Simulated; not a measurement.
**Y on Pt(110): change of the work function**

How does Y on the longbridge site change the work function of Pt(110) as the layer fills?

Method: plane-wave DFT, PBE, built-in PAW, in the first sound run; inputs show where later runs differ.

## Step 1: The structure

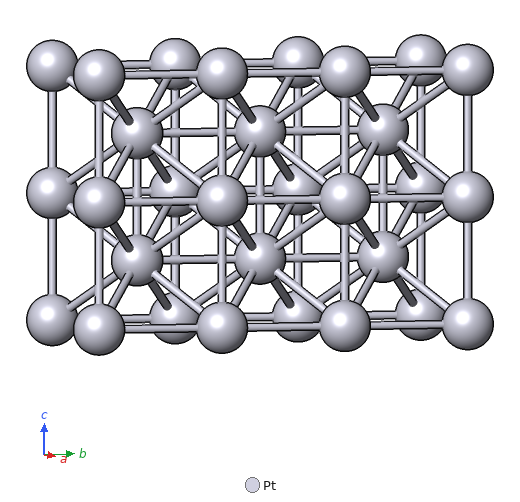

Start, viewed from the side, with the c axis up; platinum light grey. 1×3×1 cells are drawn. Some periodic images of atoms are drawn too.

The cell holds 5 atoms: 5 Pt. Its edges and angles: a = 3.920 Å, b = 2.772 Å, c = 23.544 Å, α = 90.0°, β = 90.0°, γ = 90.0°. Vacuum lies along c.

## Step 2: The clean slab

The bare slab comes first, as the zero from which every change is counted. The two lowest layers are held at bulk places and the upper ones relax. The dipole correction removes the false field that a one-sided slab makes across the periodic vacuum, so each face gets a flat vacuum level of its own.

Contents of input.yaml:

```yaml
crystal:
  lattice:
    - [3.92, 0.0, 0.0]
    - [0.0, 2.7718585823, 0.0]
    - [0.0, 0.0, 23.5437171645]
  atoms:
    - { symbol: Pt, position: [0.0, 0.0, 0.3822675891] }
    - { symbol: Pt, position: [0.5, 0.5, 0.4411337946] }
    - { symbol: Pt, position: [0.0, 0.0, 0.5] }
    - { symbol: Pt, position: [0.5, 0.5, 0.5588662054] }
    - { symbol: Pt, position: [0.0, 0.0, 0.6177324109] }
kpoints:
  mp_grid: { grid: [8, 11, 1] }
hamiltonian:
  xc: pbe
scf:
  occupations: { method: fermi_dirac, width: 0.1 }
  convergence: { dr2_threshold: 1.0e-08 }
efield:
  axis: 3
  dipole_correction: true
  ramp_position: 0.97
  ramp_width: 0.06
relax:
  f_tol: 0.02
  max_steps: 60
  constraints: [{ sites: [0, 1] }]
output:
  write_potential: true
  write_density: true
  volumetric_format: npy
```

Command:

```sh
$ dft run input.yaml --threads 8 --pin off --max-ram 12288MiB --backend cpu --events-out ev --progress --plain --runs-dir out
```

Numbers of over 12 decimals in the logs are rounded to 6 here.

Log:

```text
Engine: dft, aarch64-unknown-linux-gnu
Pseudopotentials: kind: paw
Pseudopotential: Pt, paw, valence charge 18, recommended cutoff 420 eV (normal), Pt.paw
Functional definition: PBE
  parameter kappa = 0.804
  parameter beta = 0.066725
  exchange = pbe_x(kappa = kappa, mu = beta*pi^2/3)
  correlation = pbe_c(beta = beta)
Crystal: 5 atoms, lattice volume = 255.819 Å³
Basis set: ecut = 420 eV, 4967 PW (Γ), exchange–correlation on 54×40×320 points (8 copies of the dense FFT grid, shifted against one another)
Bands: 54, of which v1, the nominal top of the filled ones, is band 45 counted from 1 (44 counted from 0)
Symmetry: 4 space group operations
k-points: 30 of 88
Non-local potential: Pt, projectors of the file, l = 0: 3, l = 1: 2, l = 2: 2, l = 3: 1
PAW form: soft (Blöchl's): semilocal exchange-correlation on the pseudo side does not see the compensation charge
PAW one-centre angular grid: Pt, 590 points (default); XC on 64 Gauss nodes
Initial density: superposition of atomic densities (neutral atoms: chi_scale 0, normalization atom), corrected by the library's trained network
Initial wavefunctions: pseudopotential atomic-orbital guess
Functional: x = pbe(κ = 0.804, μ = 0.219515), c = pbe(β = 0.066725)
SCF iter   1: F=—  HF=-62612.572173 eV  |F-HF|=—  |Δ(HF+E_count)|=         —  Δρ=7.74e-3  dr2=8.25e-1  ethr=1.77e-3  p=0.000 e·Å  D=1.11e-13 V/Å  ΔV_dip=-0.00 eV  dr2_dipole=1.74e-7  V_vac-E_F(+/−)=4.98/4.98 eV  ⟨swp⟩=7.9  Hψ=7024  notcnv=0  defer=15
efield: sawtooth ramp at fractional position 0.9700 (set: `efield.ramp_position`, or a place that a band, a saddle search or an elastic batch's reference lends), width 0.0600; the density the first Hamiltonian is built on has a dipole p = 0.000 e·Å; the dipole correction subtracts the counter field D = 1.11e-13 V/Å, which shifts the + side's vacuum level by -0.00 eV against the − side's; the planar-averaged density in the ramp window peaks in size at 3.5e-6 e/Å³
preconditioner: auto → LDOS  [metal: Δε(μ)=0.025 eV  Ē_g=6.779 eV  σ=0.100 eV  W_gap=0.06  n_scr=48 (ndim 8)  ℏωp=16.4 eV  f_vac=0.632  D(μ)=9.45/eV (n_scr^D=66)  β→1.0]
SCF iter   2: F=—  HF=-62612.548401 eV  |F-HF|=—  |Δ(HF+E_count)|=   2.38e-2  Δρ=5.53e-3  dr2=1.13e-1  ethr=9.17e-4  p=-0.000 e·Å  D=-4.05e-6 V/Å  ΔV_dip=0.00 eV  dr2_dipole=1.11e-7  V_vac-E_F(+/−)=5.24/5.24 eV  ⟨swp⟩=2.7  Hψ=2103  notcnv=0  defer=29
SCF iter   3: F=—  HF=-62612.540395 eV  |F-HF|=—  |Δ(HF+E_count)|=   8.01e-3  Δρ=2.23e-3  dr2=7.72e-2  ethr=1.25e-4  p=-0.000 e·Å  D=-8.46e-7 V/Å  ΔV_dip=0.00 eV  dr2_dipole=4.29e-8  V_vac-E_F(+/−)=5.20/5.20 eV  ⟨swp⟩=2.0  Hψ=2506  notcnv=0  defer=29
SCF iter   4: F=—  HF=-62612.536043 eV  |F-HF|=—  |Δ(HF+E_count)|=   4.35e-3  Δρ=9.49e-4  dr2=3.77e-3  ethr=8.57e-5  p=0.000 e·Å  D=2.99e-7 V/Å  ΔV_dip=-0.00 eV  dr2_dipole=2.86e-9  V_vac-E_F(+/−)=5.28/5.28 eV  ⟨swp⟩=1.6  Hψ=1648  notcnv=0  defer=29
SCF iter   5: F=—  HF=-62612.536544 eV  |F-HF|=—  |Δ(HF+E_count)|=   5.01e-4  Δρ=3.29e-4  dr2=4.45e-4  ethr=4.18e-6  p=0.000 e·Å  D=3.54e-7 V/Å  ΔV_dip=-0.00 eV  dr2_dipole=3.37e-10  V_vac-E_F(+/−)=5.28/5.28 eV  ⟨swp⟩=2.0  Hψ=2410  notcnv=0  defer=29
SCF iter   6: F=—  HF=-62612.536544 eV  |F-HF|=—  |Δ(HF+E_count)|=   4.72e-7  Δρ=1.62e-4  dr2=1.29e-4  ethr=4.95e-7  p=0.000 e·Å  D=2.38e-7 V/Å  ΔV_dip=-0.00 eV  dr2_dipole=1.44e-11  V_vac-E_F(+/−)=5.28/5.28 eV  ⟨swp⟩=2.0  Hψ=2344  notcnv=0  defer=29
SCF iter   7: F=—  HF=-62612.536540 eV  |F-HF|=—  |Δ(HF+E_count)|=   4.01e-6  Δρ=7.44e-5  dr2=2.59e-5  ethr=1.44e-7  p=0.000 e·Å  D=7.25e-8 V/Å  ΔV_dip=-0.00 eV  dr2_dipole=8.79e-12  V_vac-E_F(+/−)=5.28/5.28 eV  ⟨swp⟩=1.8  Hψ=1866  notcnv=0  defer=29
SCF iter   8: F=—  HF=-62612.536544 eV  |F-HF|=—  |Δ(HF+E_count)|=   3.91e-6  Δρ=1.78e-5  dr2=1.52e-6  ethr=2.88e-8  p=0.000 e·Å  D=9.33e-9 V/Å  ΔV_dip=-0.00 eV  dr2_dipole=3.13e-12  V_vac-E_F(+/−)=5.28/5.28 eV  ⟨swp⟩=2.0  Hψ=2325  notcnv=0  defer=29
SCF iter   9: F=—  HF=-62612.536575 eV  |F-HF|=—  |Δ(HF+E_count)|=   3.14e-5  Δρ=6.86e-6  dr2=2.12e-7  ethr=1.69e-9  p=-0.000 e·Å  D=-1.45e-8 V/Å  ΔV_dip=0.00 eV  dr2_dipole=4.96e-12  V_vac-E_F(+/−)=5.28/5.28 eV  ⟨swp⟩=2.0  Hψ=2417  notcnv=0  defer=29
SCF iter  10: F=—  HF=-62612.536575 eV  |F-HF|=—  |Δ(HF+E_count)|=   1.49e-7  Δρ=2.68e-6  dr2=2.62e-8  ethr=2.35e-10  p=-0.000 e·Å  D=-1.11e-8 V/Å  ΔV_dip=0.00 eV  dr2_dipole=1.14e-12  V_vac-E_F(+/−)=5.28/5.28 eV  ⟨swp⟩=2.0  Hψ=2317  notcnv=0  defer=29
SCF iter  11: F=-62612.536575 eV  HF=-62612.536575 eV  |F-HF|=3.43e-9  |Δ(HF+E_count)|=   3.20e-8  Δρ=6.85e-7  dr2=3.19e-9  ethr=1.11e-11  p=-0.000 e·Å  D=-1.43e-9 V/Å  ΔV_dip=0.00 eV  dr2_dipole=2.15e-13  V_vac-E_F(+/−)=5.28/5.28 eV  ⟨swp⟩=10.0  Hψ=11407  notcnv=0
SCF 1 converged in 11 iterations: F = -62612.536575 eV  dr2 = 3.19e-9
  greatest PAW one-centre occupation: 1.000 electrons in one spin orbital (limit 2), on the Pt atom at site 2 (counted from 0), in its partial waves of l = 0
relax step   1: F+E_penalty+E_count = -62612.53657549 eV  Δ(F+E_penalty+E_count) = +0.000e0 eV  max|allowed force component| = 1.234e0 eV/Å  Δτ_max = 0.0000 Å  (11 SCF iters, accepted)
Initial density: handed on by an earlier stage of this run
Initial wavefunctions: those handed on with the density
iter 1 solved again at ethr=1.38e-3 eV; its pass at ethr=3.10e-3 eV (dr2=1.25e0 eV) is discarded
SCF iter   1: F=—  HF=-62612.660525 eV  |F-HF|=—  |Δ(HF+E_count)|=         —  Δρ=1.11e-2  dr2=1.22e0  ethr=1.38e-3  p=-0.000 e·Å  D=-6.95e-7 V/Å  ΔV_dip=0.00 eV  dr2_dipole=2.88e-1  V_vac-E_F(+/−)=5.27/5.27 eV  ⟨swp⟩=1.0  Hψ=6257  notcnv=0  defer=23
efield: sawtooth ramp at fractional position 0.9700 (set: `efield.ramp_position`, or a place that a band, a saddle search or an elastic batch's reference lends), width 0.0600; the density the first Hamiltonian is built on has a dipole p = -0.000 e·Å; the dipole correction subtracts the counter field D = -6.95e-7 V/Å, which shifts the + side's vacuum level by +0.00 eV against the − side's; the planar-averaged density in the ramp window peaks in size at 2.0e-6 e/Å³
preconditioner: auto → LDOS  [metal: Δε(μ)=0.011 eV  Ē_g=6.855 eV  σ=0.100 eV  W_gap=0.03  n_scr=48 (ndim 8)  ℏωp=16.4 eV  f_vac=0.631  D(μ)=9.88/eV (n_scr^D=70)  β→1.0]
SCF iter   2: F=—  HF=-62612.641046 eV  |F-HF|=—  |Δ(HF+E_count)|=   1.95e-2  Δρ=4.08e-3  dr2=5.77e-2  ethr=1.35e-3  p=-0.002 e·Å  D=-1.37e-3 V/Å  ΔV_dip=0.03 eV  dr2_dipole=2.69e-3  V_vac-E_F(+/−)=5.33/5.30 eV  ⟨swp⟩=2.2  Hψ=1938  notcnv=0  defer=23
[...]
SCF iter   3: F=—  HF=-62612.634221 eV  |F-HF|=—  |Δ(HF+E_count)|=   2.22e-4  Δρ=7.54e-4  dr2=4.99e-3  ethr=5.00e-6  p=-0.002 e·Å  D=-1.64e-3 V/Å  ΔV_dip=0.04 eV  dr2_dipole=5.15e-4  V_vac-E_F(+/−)=5.33/5.30 eV  ⟨swp⟩=3.0  Hψ=2950  notcnv=0  defer=30
SCF iter   4: F=—  HF=-62612.633752 eV  |F-HF|=—  |Δ(HF+E_count)|=   4.69e-4  Δρ=1.79e-4  dr2=2.84e-4  ethr=5.00e-6  p=-0.002 e·Å  D=-1.25e-3 V/Å  ΔV_dip=0.03 eV  dr2_dipole=1.21e-6  V_vac-E_F(+/−)=5.32/5.29 eV  ⟨swp⟩=2.0  Hψ=2394  notcnv=0  defer=30
SCF iter   5: F=—  HF=-62612.633742 eV  |F-HF|=—  |Δ(HF+E_count)|=   9.91e-6  Δρ=1.08e-4  dr2=6.85e-5  ethr=3.15e-7  p=-0.002 e·Å  D=-1.35e-3 V/Å  ΔV_dip=0.03 eV  dr2_dipole=2.17e-7  V_vac-E_F(+/−)=5.33/5.29 eV  ⟨swp⟩=2.0  Hψ=2358  notcnv=0  defer=30
SCF iter   6: F=—  HF=-62612.633736 eV  |F-HF|=—  |Δ(HF+E_count)|=   6.78e-6  Δρ=3.85e-5  dr2=1.37e-5  ethr=7.61e-8  p=-0.002 e·Å  D=-1.40e-3 V/Å  ΔV_dip=0.03 eV  dr2_dipole=6.78e-10  V_vac-E_F(+/−)=5.33/5.29 eV  ⟨swp⟩=2.0  Hψ=2303  notcnv=0  defer=30
SCF iter   7: F=—  HF=-62612.633735 eV  |F-HF|=—  |Δ(HF+E_count)|=   5.76e-7  Δρ=1.51e-5  dr2=1.13e-6  ethr=1.52e-8  p=-0.002 e·Å  D=-1.43e-3 V/Å  ΔV_dip=0.03 eV  dr2_dipole=1.58e-8  V_vac-E_F(+/−)=5.33/5.29 eV  ⟨swp⟩=2.0  Hψ=2304  notcnv=0  defer=30
SCF iter   8: F=—  HF=-62612.633768 eV  |F-HF|=—  |Δ(HF+E_count)|=   3.26e-5  Δρ=4.93e-6  dr2=1.66e-7  ethr=1.25e-9  p=-0.002 e·Å  D=-1.42e-3 V/Å  ΔV_dip=0.03 eV  dr2_dipole=9.36e-9  V_vac-E_F(+/−)=5.33/5.29 eV  ⟨swp⟩=2.0  Hψ=2370  notcnv=0  defer=30
SCF iter   9: F=—  HF=-62612.633768 eV  |F-HF|=—  |Δ(HF+E_count)|=   1.23e-7  Δρ=2.54e-6  dr2=3.38e-8  ethr=1.84e-10  p=-0.002 e·Å  D=-1.42e-3 V/Å  ΔV_dip=0.03 eV  dr2_dipole=2.63e-10  V_vac-E_F(+/−)=5.33/5.29 eV  ⟨swp⟩=1.9  Hψ=1947  notcnv=0  defer=30
SCF iter  10: F=-62612.633768 eV  HF=-62612.633768 eV  |F-HF|=9.95e-9  |Δ(HF+E_count)|=   2.84e-8  Δρ=1.11e-6  dr2=6.21e-9  ethr=1.11e-11  p=-0.002 e·Å  D=-1.41e-3 V/Å  ΔV_dip=0.03 eV  dr2_dipole=5.28e-11  V_vac-E_F(+/−)=5.33/5.29 eV  ⟨swp⟩=9.5  Hψ=10749  notcnv=0
SCF 3 converged in 10 iterations: F = -62612.633768 eV  dr2 = 6.21e-9
relax step   3: F+E_penalty+E_count = -62612.63376782 eV  Δ(F+E_penalty+E_count) = -5.569e-3 eV  max|allowed force component| = 3.701e-2 eV/Å  Δτ_max = 0.0269 Å  (10 SCF iters, accepted)
SCF iter   1: F=—  HF=-62612.633887 eV  |F-HF|=—  |Δ(HF+E_count)|=         —  Δρ=3.64e-4  dr2=3.41e-4  ethr=6.49e-5  p=-0.002 e·Å  D=-1.41e-3 V/Å  ΔV_dip=0.03 eV  dr2_dipole=2.34e-5  V_vac-E_F(+/−)=5.33/5.29 eV  ⟨swp⟩=2.0  Hψ=2407  notcnv=0  defer=30
efield: sawtooth ramp at fractional position 0.9700 (set: `efield.ramp_position`, or a place that a band, a saddle search or an elastic batch's reference lends), width 0.0600; the density the first Hamiltonian is built on has a dipole p = -0.002 e·Å; the dipole correction subtracts the counter field D = -1.41e-3 V/Å, which shifts the + side's vacuum level by +0.03 eV against the − side's; the planar-averaged density in the ramp window peaks in size at 1.7e-6 e/Å³
preconditioner: auto → LDOS  [metal: Δε(μ)=0.005 eV  Ē_g=6.853 eV  σ=0.100 eV  W_gap=0.01  n_scr=48 (ndim 8)  ℏωp=16.4 eV  f_vac=0.630  D(μ)=10.04/eV (n_scr^D=70)  β→1.0]
SCF iter   2: F=—  HF=-62612.633892 eV  |F-HF|=—  |Δ(HF+E_count)|=   4.90e-6  Δρ=1.68e-4  dr2=1.53e-4  ethr=3.79e-7  p=-0.002 e·Å  D=-1.31e-3 V/Å  ΔV_dip=0.03 eV  dr2_dipole=2.45e-5  V_vac-E_F(+/−)=5.32/5.29 eV  ⟨swp⟩=2.4  Hψ=3144  notcnv=0  defer=30
SCF iter   3: F=—  HF=-62612.633875 eV  |F-HF|=—  |Δ(HF+E_count)|=   1.77e-5  Δρ=5.55e-5  dr2=2.63e-5  ethr=1.70e-7  p=-0.002 e·Å  D=-1.30e-3 V/Å  ΔV_dip=0.03 eV  dr2_dipole=2.29e-7  V_vac-E_F(+/−)=5.32/5.29 eV  ⟨swp⟩=2.0  Hψ=2617  notcnv=0  defer=30
SCF iter   4: F=—  HF=-62612.633875 eV  |F-HF|=—  |Δ(HF+E_count)|=   1.44e-7  Δρ=2.93e-5  dr2=4.84e-6  ethr=2.93e-8  p=-0.002 e·Å  D=-1.27e-3 V/Å  ΔV_dip=0.03 eV  dr2_dipole=2.05e-9  V_vac-E_F(+/−)=5.32/5.29 eV  ⟨swp⟩=2.0  Hψ=2353  notcnv=0  defer=30
SCF iter   5: F=—  HF=-62612.633894 eV  |F-HF|=—  |Δ(HF+E_count)|=   1.88e-5  Δρ=1.28e-5  dr2=1.59e-6  ethr=5.38e-9  p=-0.002 e·Å  D=-1.25e-3 V/Å  ΔV_dip=0.03 eV  dr2_dipole=1.58e-8  V_vac-E_F(+/−)=5.32/5.29 eV  ⟨swp⟩=1.7  Hψ=1851  notcnv=0  defer=30
SCF iter   6: F=—  HF=-62612.633894 eV  |F-HF|=—  |Δ(HF+E_count)|=   5.12e-7  Δρ=3.72e-6  dr2=9.81e-8  ethr=1.77e-9  p=-0.002 e·Å  D=-1.24e-3 V/Å  ΔV_dip=0.03 eV  dr2_dipole=2.16e-9  V_vac-E_F(+/−)=5.32/5.29 eV  ⟨swp⟩=1.3  Hψ=1625  notcnv=0  defer=30
SCF iter   7: F=-62612.633894 eV  HF=-62612.633894 eV  |F-HF|=6.18e-9  |Δ(HF+E_count)|=   6.64e-8  Δρ=1.10e-6  dr2=7.05e-9  ethr=1.11e-11  p=-0.002 e·Å  D=-1.23e-3 V/Å  ΔV_dip=0.03 eV  dr2_dipole=2.97e-10  V_vac-E_F(+/−)=5.32/5.29 eV  ⟨swp⟩=8.6  Hψ=12309  notcnv=0
SCF 4 converged in 7 iterations: F = -62612.633894 eV  dr2 = 7.05e-9
relax step   4: F+E_penalty+E_count = -62612.63389414 eV  Δ(F+E_penalty+E_count) = -1.263e-4 eV  max|allowed force component| = 1.860e-3 eV/Å  Δτ_max = 0.0074 Å  (7 SCF iters, accepted)
NSCF: frozen V_eff on 30 k-points
the band table was solved once a step of the walk had ended and its energy, with any forces and stress, was formed, with the checks that follow a solve (8523 applications of the Hamiltonian). They found nothing against the state; the energy, forces and stress were not computed again (output.eigenvalues in the input reference)
SCF converged after 7 iterations
Free energy (F): -62612.633894 eV
Harris-Foulkes:  -62612.633894 eV  (|F-HF|=6.18e-9)
Internal energy: -62612.312920 eV  (E = F + TS)
E sigma→0 (E₀):  -62612.473407 eV
Entropy (-TS):   -0.320975 eV (-64.195 meV/atom)
Fermi energy:    3.101517 eV
Dipole field:    D = -0.001255 V/Å  (p = -0.001774 e·Å, saw-weighted, corrected)
Work function:   Φ+ = 5.3228 eV   Φ− = 5.2933 eV
Levels:          The Fermi level and band energies are counted from a zero that moves with the ramp; work functions are not
--- Per-component energies (eV) ---
  E_band       = -2423.957913
  E_kinetic    = 3182.389378
  E_local      = -138371.651487  (includes V_loc(G=0)·N_el)
  E_nonlocal   = 1001.743561
  E_hartree    = 67357.157527
  E_xc         = -1303.893099
  E_vxc        = -1507.130395  (∫ρ·V_xc dr)
  E_paw        = -47270.681356  (= ΣΔE_a)
  E_vpaw       = -1443.646941  (= ΣTr[D̂ρ^β])
  E_aug_tail   = 0.000988  (compensation charges beyond the density's cutoff)
  E_efield     = 0.000001  (sawtooth field / dipole correction)
  E_vefield    = 0.005412  (∫n·V_field dr)
  E_ewald      = 52792.621568
  E_smearing   = -0.320975  (= −TS)
  E_closure    = -0.000000  (closes the sum)
  Σ components = -62612.633894   (vs F -62612.633894, Δ=0.00e0)
--- Forces (eV/Å), atoms counted from 1 ---
  atom   1  Pt     0.00000000     0.00000000     0.67610114
  atom   2  Pt     0.00000000     0.00000000    -0.67901846
  atom   3  Pt     0.00000000     0.00000000     0.00099658
  atom   4  Pt     0.00000000     0.00000000     0.00185957
  atom   5  Pt     0.00000000     0.00000000     0.00004079
  max |Σ_I F_I| component: 2.04e-5 eV/Å
--- Band table (eV; the first three rows and the last of 30) ---
  k-point 0: bands = [... 41 lower, 2.0854, 2.3190, 2.7127, 2.9728, 2.9799, 3.1498, 3.5634, 4.7305, ... 5 higher]
  k-point 1: bands = [... 41 lower, 2.1780, 2.3054, 2.4796, 2.8351, 3.0904, 3.1601, 3.4145, 4.9337, ... 5 higher]
  k-point 2: bands = [... 41 lower, 2.2371, 2.2692, 2.4175, 2.7409, 2.9844, 3.3596, 3.5746, 5.4846, ... 5 higher]
  k-point 29: bands = [... 41 lower, 3.0941, 3.0978, 3.1468, 3.2864, 4.3105, 4.6684, 6.8948, 7.4679, ... 5 higher]
--- Relaxed structure (4 steps of the walk, 4 accepted, 0 SCFs on fresh bases) ---
  F+E_penalty+E_count = -62612.63389414 eV   max|allowed force component| = 1.860e-3 eV/Å
  atoms:
    - { symbol: Pt, position: [0.0, 0.0, 0.3822675891] }
    - { symbol: Pt, position: [0.5, 0.5, 0.4411337946] }
    - { symbol: Pt, position: [0.0, 0.0, 0.501610] }
    - { symbol: Pt, position: [0.5, 0.5, 0.566494] }
    - { symbol: Pt, position: [0.0, 0.0, 0.618665] }
```

The job ended after 22 s (8 threads of Arm Neoverse V1, shared host; peak memory 0.97 GiB).

Step by step:

```tsv
step	energy less that of the first step (eV)	largest force component (eV/Å)
1	0.0000	1.2338
2	-0.0916	0.2632
3	-0.0972	0.0370
4	-0.0973	0.0019
```

Forces are held to the 4 operations that the run works with; a distortion that breaks them can't arise in this run.

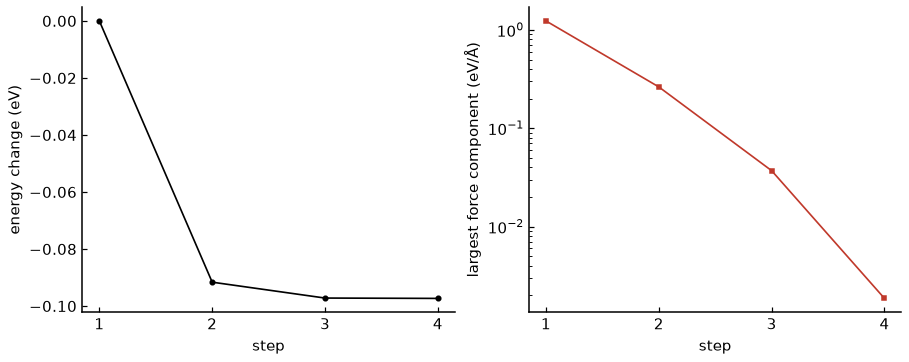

Energy and largest force along the relaxation.

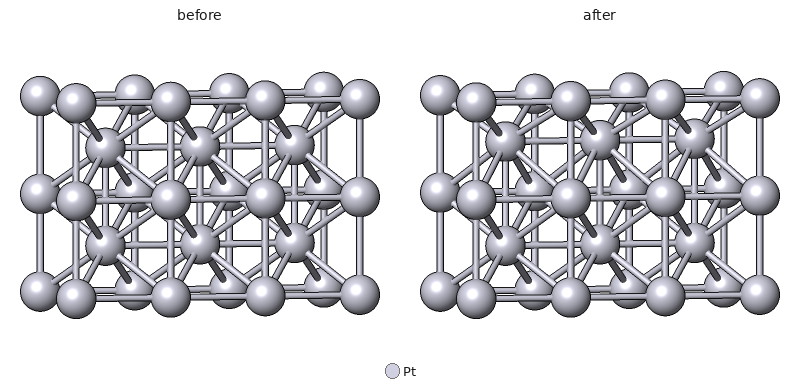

The structure before and after the relaxation, drawn at the same scale.

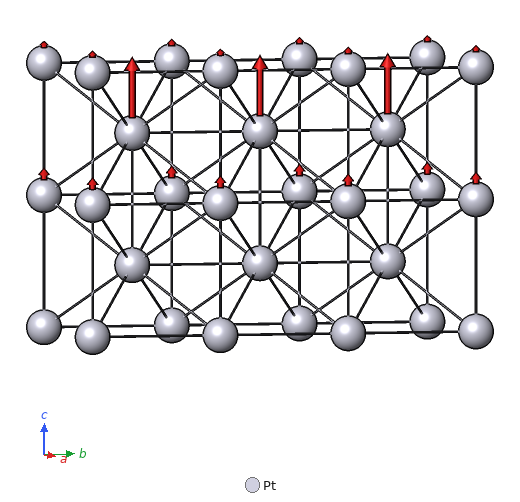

Displacements in the relaxation, exaggerated; the longest in the cell stands for 0.18 Å. 1×3×1 cells are drawn. Some periodic images of atoms are drawn too.

The atoms that moved most (Å):

```tsv
atom	dx	dy	dz	length
Pt4	0.000	0.000	0.180	0.180
Pt3	0.000	0.000	0.038	0.038
Pt5	0.000	0.000	0.022	0.022
```

The relaxed structure:

```cif
data_structure
_symmetry_space_group_name_H-M 'P 1'
_symmetry_Int_Tables_number 1
_cell_length_a 3.9200
_cell_length_b 2.7719
_cell_length_c 23.5437
_cell_angle_alpha 90.000
_cell_angle_beta 90.000
_cell_angle_gamma 90.000
_cell_volume 255.82
loop_
_atom_site_label
_atom_site_type_symbol
_atom_site_fract_x
_atom_site_fract_y
_atom_site_fract_z
_atom_site_occupancy
Pt1 Pt 0.00000 0.00000 0.38227 1
Pt2 Pt 0.50000 0.50000 0.44113 1
Pt3 Pt 0.00000 0.00000 0.50161 1
Pt4 Pt 0.50000 0.50000 0.56649 1
Pt5 Pt 0.00000 0.00000 0.61867 1
```

This step gave:

```
energy at zero smearing        : -62612.4734 eV
work function, upper face      : 5.323 eV
work function, lower face      : 5.293 eV
dipole along the normal        : -0.001774 e·Å
step between the vacuum levels : 0.02955 eV
```

Running mean over 1.386 Å of the planar mean; the ramp of the sawtooth is left out. Electron's electrostatic potential energy less the Fermi level against z:

```tsv
z (Å)	electron's electrostatic potential energy less the Fermi level (eV)
3	5.29
4	5.29
5	5.29
6	5.27
7	4.98
8	0.278
9	-10.2
10	-11.8
11	-11.7
12	-11.1
13	-11.2
14	-13.6
15	-6.86
16	3.73
17	5.23
18	5.32
19	5.32
20	5.32
```

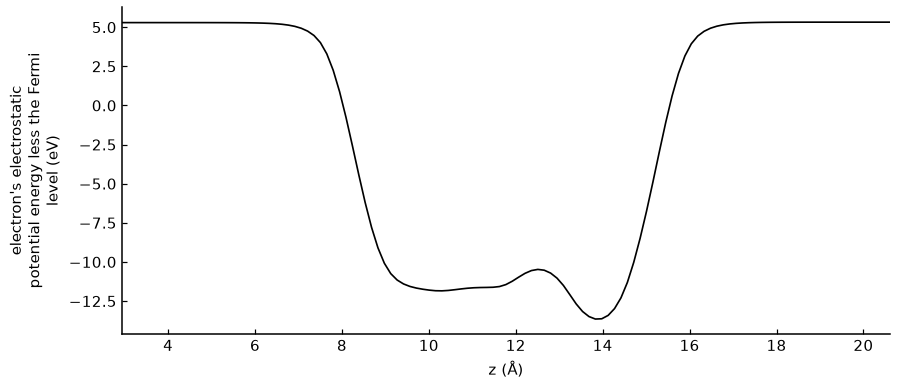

Electron's electrostatic potential energy less the Fermi level, plotted against z.

The relaxation took 4 steps and lowered the energy by 0.097 eV; the largest force on the free atoms ends at 0.0019 eV/Å.

The work function of the upper face is 5.32 eV.

(Part 1 of 7 ends here.)

[Logs are printed without paths, hosts, clocks, repeated set-up lines and the standing remarks that a program may print on its own settings, such as how far it seeks lower states.]

[Hosts, paths, dates, database ids (printed as entryN), source tags and the programs' standing remarks are cut or masked in the printed files.]

[Maps of the electrostatic potential energy from the program leave out the sawtooth potential of an applied field or a dipole correction, so their vacuum need not be flat; planar profiles and work functions include it.]
